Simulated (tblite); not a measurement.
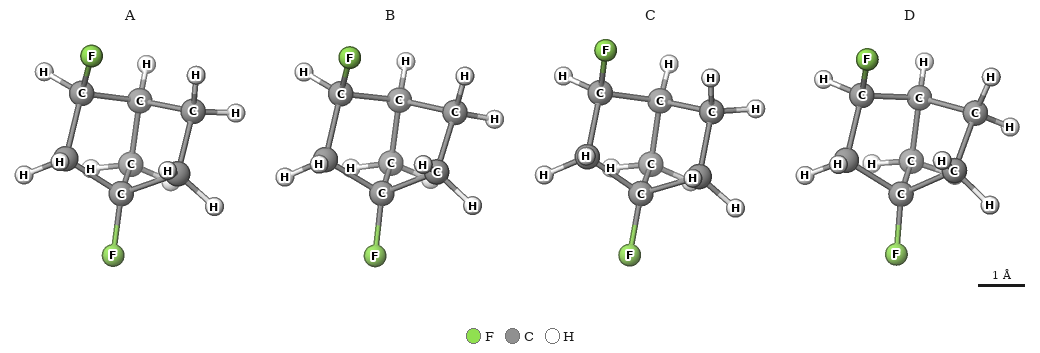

4 geometries from one relaxation of C₇H₁₀F₂, in shuffled order. Style: ball-and-stick. Shown at a tilt.

The calculation used GFN2-xTB geometry optimisation, gas phase (tblite 0.8.0). 

> Order the frames from highest to lowest energy.

D, B, A, C. They are steps 0, 11, 25, 54, at +12.4 kcal/mol, +2.23 kcal/mol, +0.68 kcal/mol relative to the last. The energy falls by 12.4 kcal/mol in 54 geometry steps. An H atom moves most after the best rigid fit: 0.56 Å. By element the largest moves are H 0.56 Å, F 0.32 Å, C 0.18 Å. Some distances before and after: C–F 1.329 → 1.374 Å, C–C 1.504 → 1.537 Å, C–H 1.120 → 1.096 Å, C–H 1.106 → 1.089 Å. Bond angles that change, for instance: C–C–H 106.1° → 112.6°, C–C–C 96.1° → 102.3°, F–C–H 111.3° → 105.5°. Groups turn about C–C by about 25°.

Timing: the GFN2-xTB geometry optimisation behind this (19 atoms in its input) took 0.55 s of wall time on one thread of Arm Neoverse N1, with a peak memory of 0.18 GiB. The host was shared with other jobs, which can slow a run.
